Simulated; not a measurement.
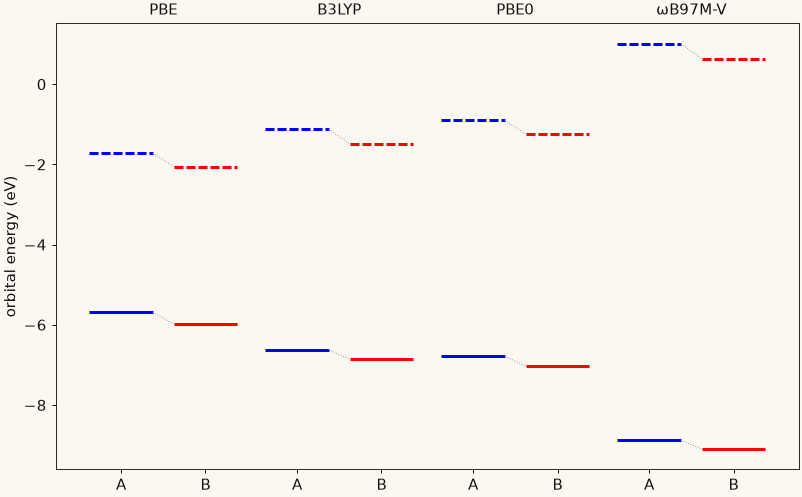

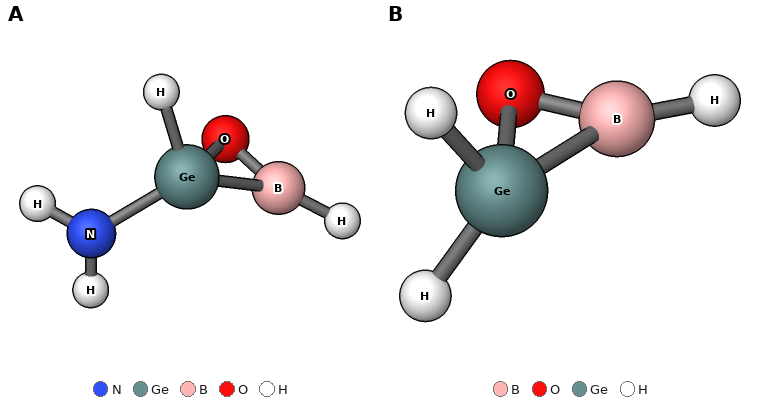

One change: A, BGeNH₄O (SMILES [NH2][Ge@H]1[BH][O]1), becomes B, BGeH₃O (SMILES [BH]1[O][GeH2]1). NH₂ on Ge is replaced by H. HOMO (solid) and LUMO (dashed) computed in def2-TZVPP at PBE0-D4/def2-TZVP geometries, both minima by their frequencies, gas phase. Empty levels above zero depend strongly on the basis.

**What does the change do to HOMO and LUMO?**

PBE: the HOMO falls by 0.29 eV, the LUMO falls by 0.34 eV, and the separation goes from 3.97 to 3.92 eV. B3LYP: the HOMO falls by 0.24 eV, the LUMO falls by 0.37 eV, and the separation goes from 5.50 to 5.37 eV. PBE0: the HOMO falls by 0.25 eV, the LUMO falls by 0.36 eV, and the separation goes from 5.89 to 5.78 eV. ωB97M-V: the HOMO falls by 0.23 eV, the LUMO falls by 0.38 eV, and the separation goes from 9.88 to 9.74 eV.

**Do the functionals agree on the effect?**

They agree on the direction for both levels; the HOMO shift lies between −0.29 and −0.23 eV and the LUMO shift between −0.38 and −0.34 eV, while the separations themselves differ by up to 5.9 eV between functionals.
